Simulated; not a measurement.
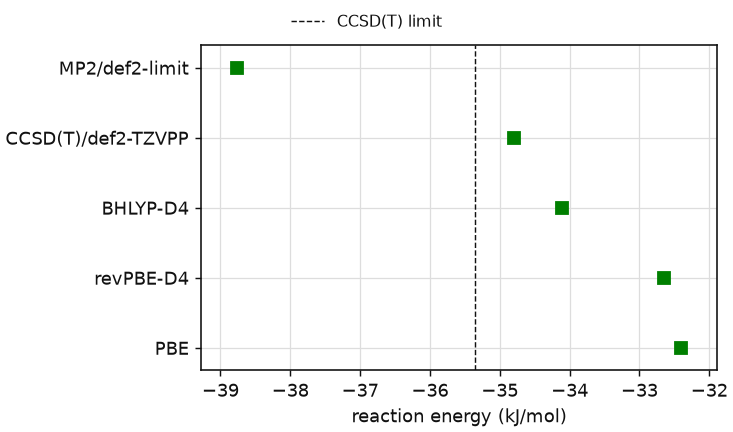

Electronic reaction energy of CH₅FGeS ([CH3][GeH]([F])[SH]) + AlSiNH₅Cl ([SiH3][NH][AlH][Cl]) → CH₅ClGeS ([CH3][GeH]([SH])[Cl]) + AlSiNH₅F ([F][AlH][NH][SiH3]) (SMILES in brackets) at several levels (functionals in def2-TZVPP unless a basis is named), isolated molecules at PBE0-D4 triple-zeta geometries, minima by their frequencies, no zero-point or thermal terms. The line is frozen-core CCSD(T) at the basis limit (MP2 extrapolated from triple and quadruple zeta, plus CCSD(T) less MP2 in a smaller set). No dispersion term is added to PBE. The distance of CCSD(T)/def2-TZVPP to the limit includes basis error.

What range do the values span, the line included?

From −38.8 kJ/mol (MP2/def2-limit) to −32.4 kJ/mol (PBE).

What do zero-point energy and temperature add?

Zero-point change 0.2 kJ/mol; at 298.15 K and 1 bar the CCSD(T) limit plus thermal terms gives an enthalpy of reaction of −35.0 and a free energy of −34.1 kJ/mol (harmonic PBE0-D4 modes, ideal gas).

Caveats: no scalar relativity up to krypton; outer-core shells are correlated without core-valence functions, which makes the correlated values less sure; one conformer of each flexible molecule.
